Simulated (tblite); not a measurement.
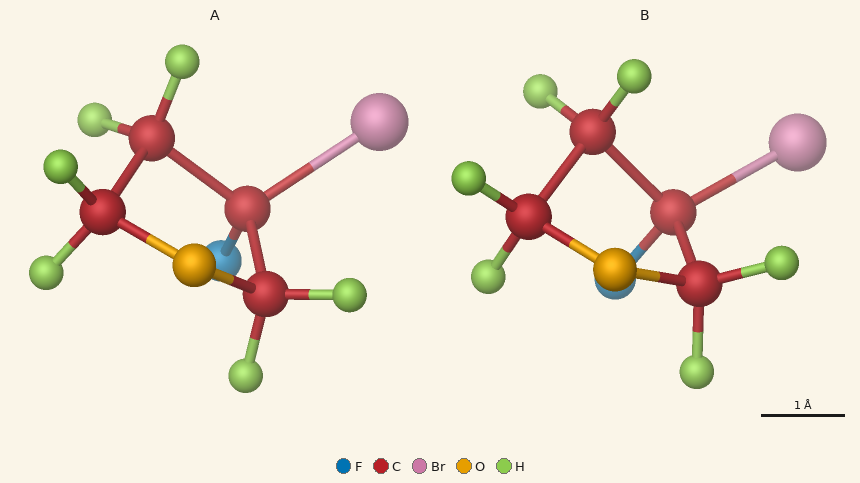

Two geometries of C4H6BrFO, drawn at one scale. One is the start of a relaxation, the other its converged end. The picture is a ball-and-stick view, seen at a tilt.

These are results of GFN2-xTB geometry optimisation, gas phase (tblite 0.8.0), not measurements. 

Which one is relaxed?

Structure A is the relaxed one. The largest move after the best rigid fit is that of the F atom, 0.55 Å. Largest moves by element: F 0.55 Å, H 0.50 Å, Br 0.48 Å, C 0.20 Å, O 0.14 Å. Some distances before and after: Br–C 1.892 → 1.963 Å, C–F 1.396 → 1.364 Å, C–H 1.129 → 1.101 Å, C–O 1.387 → 1.413 Å. Among the angles between lasting bonds that change: F–C–Br 114.1° → 105.5°, O–C–H 114.7° → 107.7°, C–C–C 99.2° → 104.6°. Among other motions, torsion angles change about C–C by about 25°, C–C by about 25°. The energy falls by 9.21 kcal/mol in 55 geometry steps.

Timing: the GFN2-xTB geometry optimisation behind this (13 atoms in its input) took 0.5 s of wall time on one thread of Arm Neoverse N1, with a peak memory of 0.18 GiB. The host was shared with other jobs, which can slow a run.
